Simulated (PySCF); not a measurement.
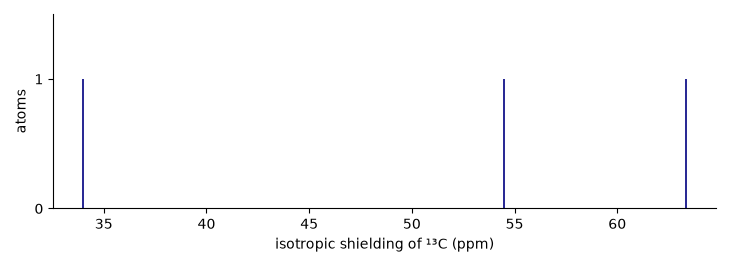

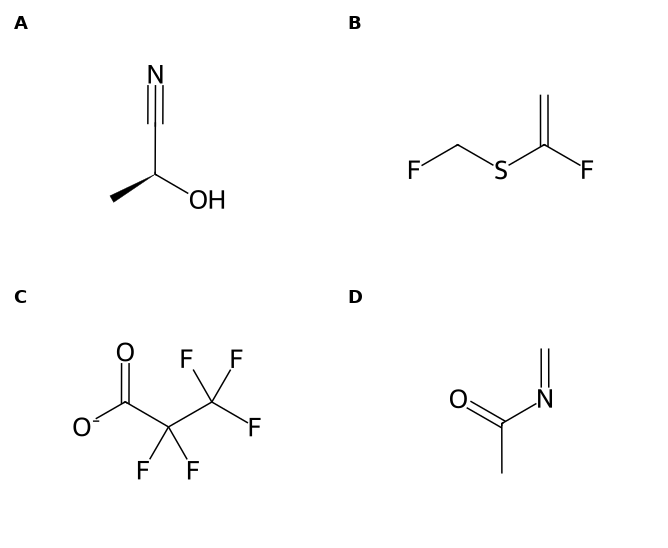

The sticks are computed shieldings of one of the molecules, for one fixed geometry (GFN2-xTB) with near-equal lines merged to their mean. Low shielding means a high chemical shift. Method: GIAO PBE0/pcSseg-1 NMR shielding, non-relativistic, gas phase (PySCF 2.14.0).

Match the spectrum to a structure.

Answer. C, `O=C([O-])C(F)(F)C(F)(F)F`. Its 3 C atoms give lines at 34.0, 54.5, 63.3 ppm.

Timing: 4 timed runs behind this (PBE0/pcSseg-1 NMR shielding; inputs of 10 atoms) took 5.9 to 23 s of wall time each, on one thread (processor not recorded).
